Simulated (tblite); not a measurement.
Frequency calculation, with input and output: C$_{5}$H$_{4}$N (charge −1)

System: C$_{5}$H$_{4}$N, charge −1, SMILES [c-]1ccncc1.
Method: GFN2-xTB harmonic vibrations, gas phase (tblite 0.8.0).

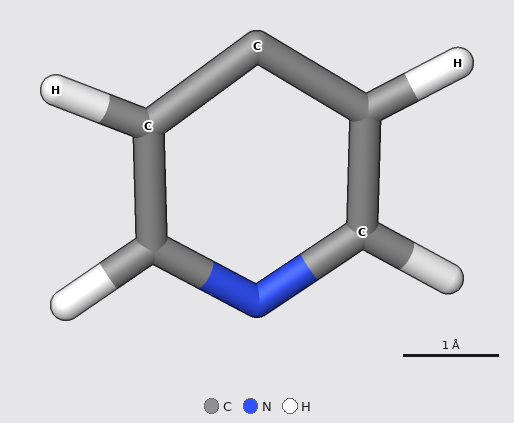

Fig. 1: The structure (stick view, seen at a tilt). Bond lengths as drawn: C–C 1.38 to 1.42 Å, C–H 1.10 Å and C–N 1.34 Å.

## Summary

- outcome: converged
- total energy: −428.7567 eV
- zero-point energy: 44.2960 kcal/mol
- hardware: 1 CPU thread, shared host
- peak memory: 0.3 GiB

## Input
```
{"job": {"kind": "ir", "xc": "GFN2-xTB", "basis": "xTB"}, "charge": -1, "multiplicity": 1}
C     -0.426865     1.228704     0.006308
C     -1.236638     0.071324    -0.178459
C     -0.748943    -1.216510    -0.188873
N      0.539601    -1.530460    -0.032969
C      1.351613    -0.485252     0.144166
C      0.929427     0.825285     0.171355
H     -2.317082     0.202644    -0.319728
H     -1.408021    -2.083643    -0.329462
H      2.408452    -0.755270     0.271360
H      1.692561     1.597913     0.330281
```

The first line tells a small driver script what to run in tblite; the rest is the geometry in Å.

Launched with:
```bash
OMP_NUM_THREADS=1 python <driver script> task.json out
```

## Log
```
mode    cm-1     km/mol
  1     220.8      0.02
  2     340.2     21.87
  3     572.7      0.11
  4     619.6      0.04
  5     661.3      0.17
  6     733.0      9.69
  7     876.0      0.05
  8     900.2      0.49
  9     915.6      0.00
 10     979.3     27.64
 11    1029.6      0.01
 12    1095.8     11.27
 13    1100.6      7.32
 14    1220.4      0.69
 15    1226.8      0.00
 16    1295.2      6.55
 17    1376.0      1.19
 18    1424.4     21.41
 19    1460.5      7.92
 20    1575.9     86.32
 21    2820.5    345.59
 22    2821.7    151.07
 23    2850.2    912.93
 24    2868.9     18.16
ZPE 185.333  H(298)-E 199.998  G(298)-E 114.337 kJ/mol  S 287.31 J/(mol K)
```

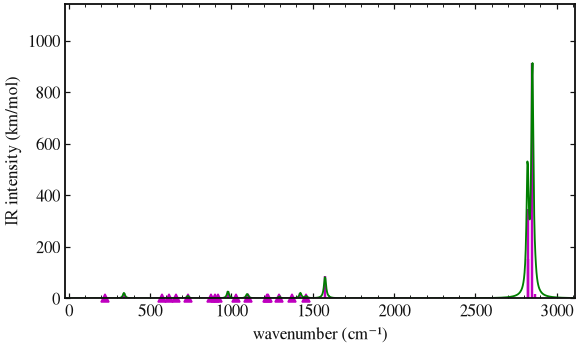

Fig. 2: Harmonic infrared spectrum, unscaled: sticks (degenerate modes added up, dark ones marked on the axis) with a Lorentzian envelope of 16 cm⁻¹ full width, scaled to the tallest stick. 24 modes from 221 to 2869 cm⁻¹, none imaginary. The strongest line is at 2850 cm⁻¹ (913 km/mol).

Time and hardware: the GFN2-xTB harmonic vibrations run behind this (10 atoms in its input) needed 0.21 s of wall time on one thread of AMD EPYC 7B13. The machine was shared with other jobs, which can slow a run.
